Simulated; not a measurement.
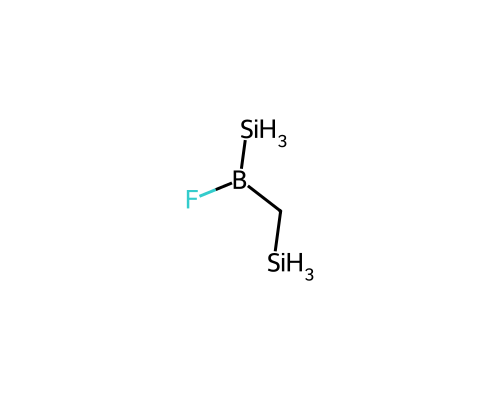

2D structure.

Transcribe the drawing into SMILES.

FB([SiH3])C[SiH3]

What is the molecular formula?

CH8BFSi2.

An optimisation with PBE0-D4/def2-TZVP gave a structure of which point group?

C1. Other conformers may differ.

The parts below concern this one geometry. Atoms keep their numbers from picture to picture. The computed structure is the end point of a PBE0-D4/def2-TZVP optimisation.

## Geometry

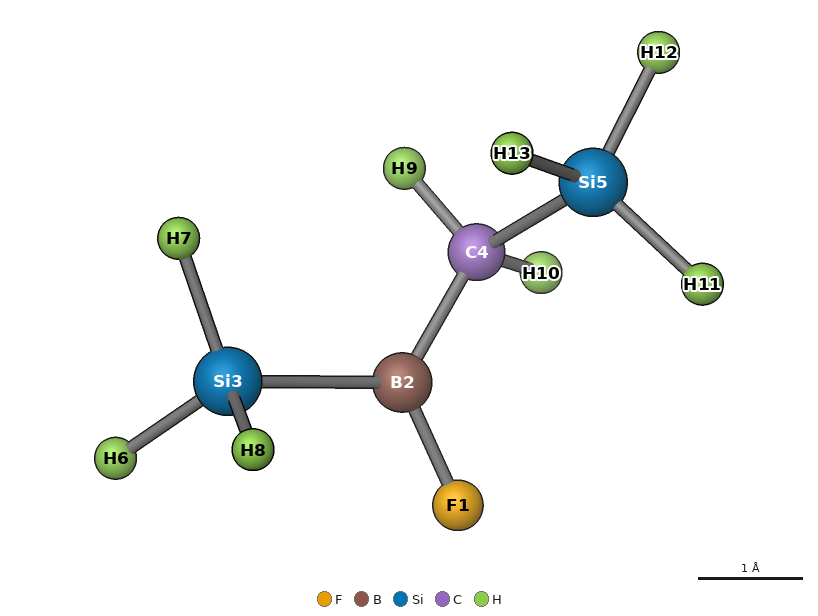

Atoms carry their numbers in the input.

Describe the coordination of atom 2.

B2 has 3 neighbours (F1 at 1.33, Si3 at 2.04, C4 at 1.54 Å); the arrangement is trigonal planar.

Describe the coordination of atom 3.

Si3 has 4 neighbours (B2 at 2.04, H6 at 1.49, H7 at 1.49, H8 at 1.49 Å); the arrangement is tetrahedral.

Describe the coordination of atom 4.

C4 has 4 neighbours (B2 at 1.54, Si5 at 1.89, H9 at 1.09, H10 at 1.09 Å); the arrangement is tetrahedral.

What is the geometry at Si5?

Si5 has 4 neighbours (C4 at 1.89, H11 at 1.49, H12 at 1.49, H13 at 1.49 Å); the arrangement is tetrahedral.

What is the dihedral angle Si3–B2–C4–Si5?

83° in size, that is about perpendicular.

## Vibrations

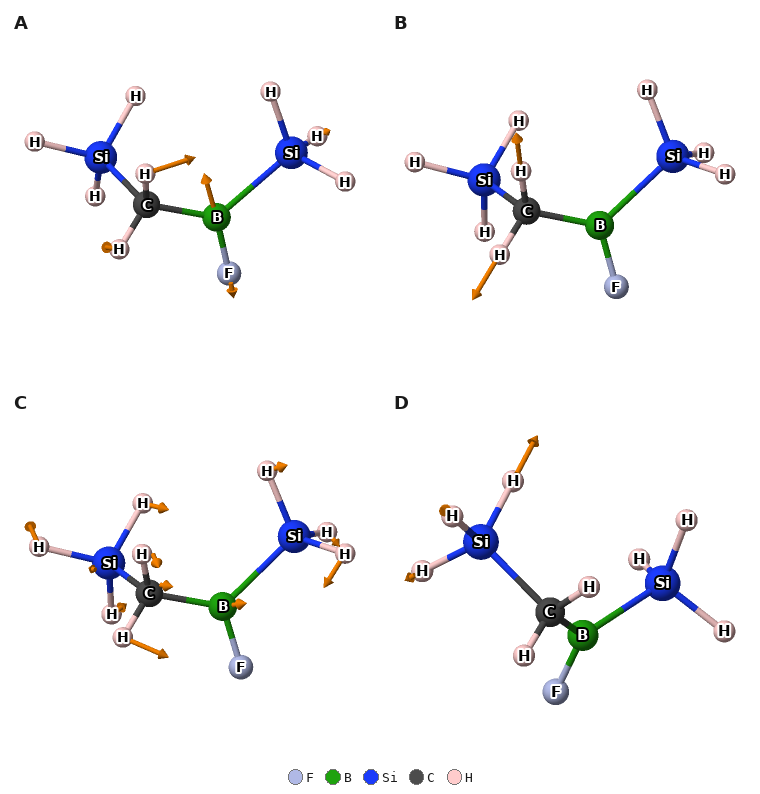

4 normal modes of one molecule or complex, as arrows. Harmonic vibrations computed with RKS PBE0-D4/def2-TZVP at a stationary point of the same level.

Match the panels to the wavenumbers 654 cm⁻¹, 1298 cm⁻¹, 2225 cm⁻¹, 3055 cm⁻¹.

A: 1298 cm⁻¹
B: 3055 cm⁻¹, in-phase stretching of 2 C–H bonds
C: 654 cm⁻¹
D: 2225 cm⁻¹, Si–H stretching

## Levels of theory compared

Program: an electronic-structure code.

Tabulate HOMO energy (eV), HOMO–LUMO gap (eV), dipole (D) at these levels: B3LYP-D4/def2-TZVPP; PBE-D4/def2-TZVPP; r2SCAN-D4/def2-TZVPP; ωB97M-V/def2-TZVPP.

| level | HOMO energy (eV) | HOMO–LUMO gap (eV) | dipole (D) |
| --- | --- | --- | --- |
| B3LYP-D4/def2-TZVPP | −7.79 | 6.23 | 1.48 |
| PBE-D4/def2-TZVPP | −6.70 | 4.39 | 1.45 |
| r2SCAN-D4/def2-TZVPP | −6.96 | 4.92 | 1.48 |
| ωB97M-V/def2-TZVPP | −10.16 | 10.73 | 1.46 |

## Charges

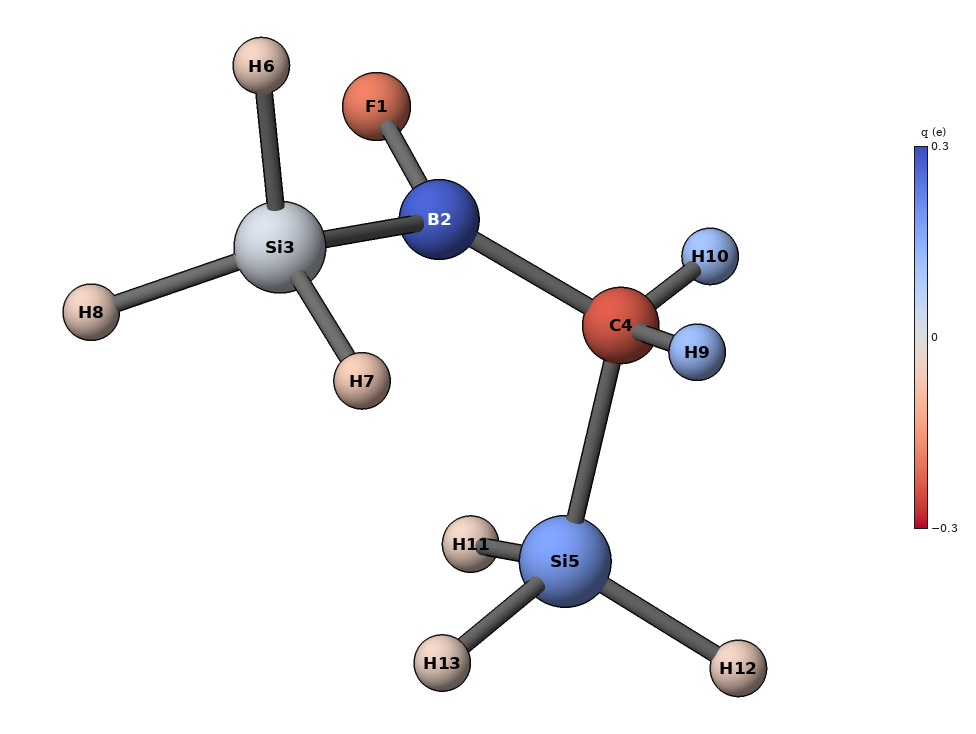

Atoms are coloured by their Mulliken charges. Properties computed with RKS PBE-D4/def2-TZVPP.

Which atom carries the highest charge (most positive or least negative)?

B2 (0.27 e).

And the lowest?

C4 (−0.23 e).

List the Mulliken charges.

```
atom  value (e)
  F1      −0.19
  B2       0.27
 Si3       0.02
  C4      −0.23
 Si5       0.17
  H6      −0.05
  H7      −0.06
  H8      −0.05
  H9       0.12
 H10       0.11
 H11      −0.04
 H12      −0.05
 H13      −0.04
```

Mulliken values depend strongly on the basis set and can even reverse the polarity of a bond.

Wall times with 13 atoms in the input: PBE-D4/def2-TZVPP single point, 3.6 s; B3LYP-D4/def2-TZVPP single point, 7 s; r2SCAN-D4/def2-TZVPP single point, 7 s; wB97M-V/def2-TZVPP single point, 17 s; PBE0-D4/def2-TZVP relaxation, 49 s; PBE0-D4/def2-TZVP vibrational analysis, 3.5 min. They ran on 4 threads of Arm Neoverse V1. Launch command: `dft run in.yaml --threads 4 --pin off --events-out ev --progress --plain --max-ram 10444MiB`. Each time covers all that its run computed. The hosts were shared, so the times are rough. The program was a development build.
